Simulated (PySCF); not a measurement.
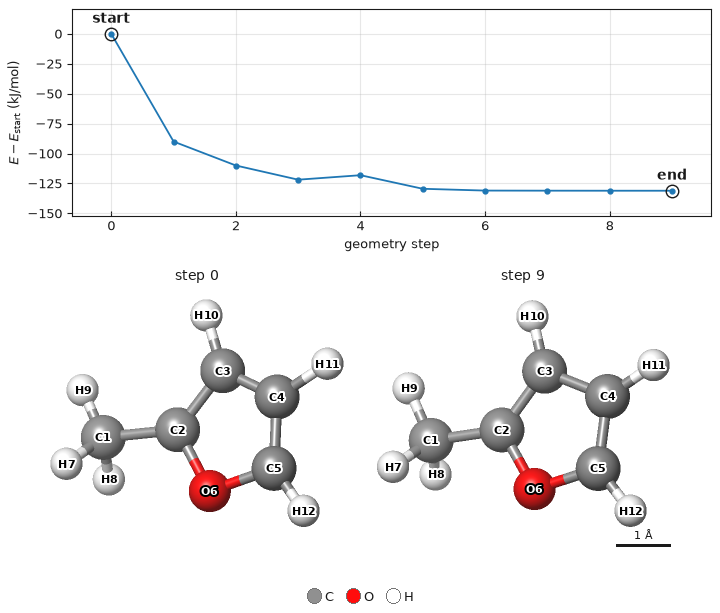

First and last geometry of a relaxation of C$_{5}$H$_{6}$O, with the history of the run. The picture is a ball-and-stick view, seen at a tilt.

The start comes from MMFF94s. Its atoms were then displaced at random by about 0.03 Å.

Level of theory: PBE0-D3(BJ)/def2-SVP geometry optimisation, gas phase (PySCF 2.14.0, density-fitted response routines). 

What do the curves and the structures tell?

It converged. After 9 geometry steps the energy has fallen by 131.1 kJ/mol. C4 moves most after the best rigid fit: 0.099 Å. By element the largest moves are C 0.099 Å, H 0.096 Å, O 0.045 Å. Among the contacts that change: C3–C4 1.275 → 1.431 Å, C4–H11 1.201 → 1.087 Å, C1–H9 0.997 → 1.098 Å, C1–C2 1.552 → 1.481 Å. Bond angles that change, for instance: C3–C4–C5 114.1° → 105.8°, H8–C1–H9 116.3° → 108.3°, C5–C4–H11 119.8° → 126.6°.

Run time: the PBE0-D3(BJ)/def2-SVP geometry optimisation behind this (12 atoms in its input) took 40 s of wall time on one thread of Arm Neoverse V1, with a peak memory of 0.46 GiB. The host was shared with other jobs, which can slow a run.
